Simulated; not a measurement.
# Infrared and Raman lines of AlGaN₂

AlGaN₂ (space group P3m1, No. 156), a = 3.120 Å and c = 10.097 Å. Zone-centre modes computed with LDA by linear response (a plane-wave cutoff of 420 eV and 9 × 9 × 2 k-points), at the computed lattice constants. Each line is drawn with a width of 10 cm⁻¹, chosen for the plot; the lines are those of transverse modes, and the longitudinal ones of polar modes lie higher.

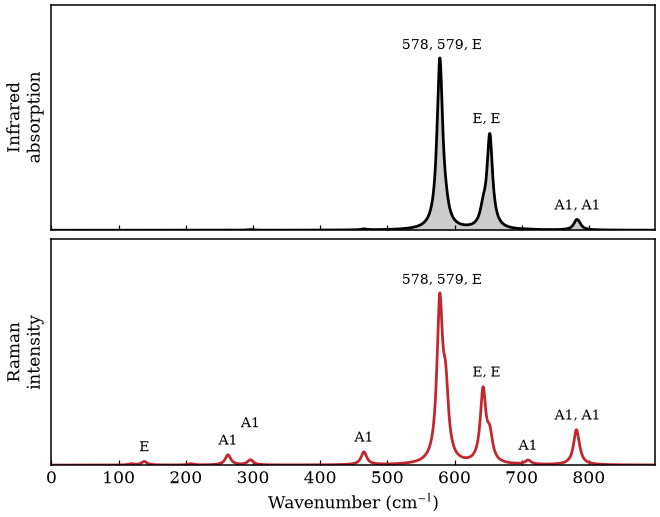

The primitive cell has eight atoms, so there are 21 optical modes at the zone centre; they fall on 14 frequencies. The strongest infrared line is the one at 577.7 cm⁻¹. In the Raman spectrum the mode at 577.7 cm⁻¹ is the strongest. The crystal lacks a centre of inversion, which lets modes appear in both spectra: 296, 465, 578 and 579 cm⁻¹ among others.

| frequency (cm⁻¹) | modes | infrared (strongest = 100) | Raman (strongest = 100) |
| --- | --- | --- | --- |
| 119.1 | 2 | 0 | 1.0 |
| 138.1 | 2 | 0 | 3.1 |
| 207.9 | 2 | 0 | 1.1 |
| 262.8 | 1 | 0.3 | 8.9 |
| 296.2 | 1 | 0.6 | 4.5 |
| 465.1 | 1 | 1.0 | 11 |
| 577.7 | 1 | 100 | 100 |
| 578.7 | 2 | 78 | 39 |
| 586.8 | 2 | 9.7 | 56 |
| 642.5 | 2 | 15 | 64 |
| 652.5 | 2 | 97 | 22 |
| 709.5 | 1 | 0.3 | 3.6 |
| 781.3 | 1 | 7.7 | 29 |
| 784.9 | 1 | 4.6 | 3.3 |

This is a hypothetical crystal: its structure was drawn up for calculations, not measured.

Cost of the run (DFPT phonons and Raman tensors, LDA, AlGaN2, 8 atoms, k-mesh 9×9×2, cutoff 420 eV): 12 min of wall time on 4 threads of Arm Neoverse V2, shared host.
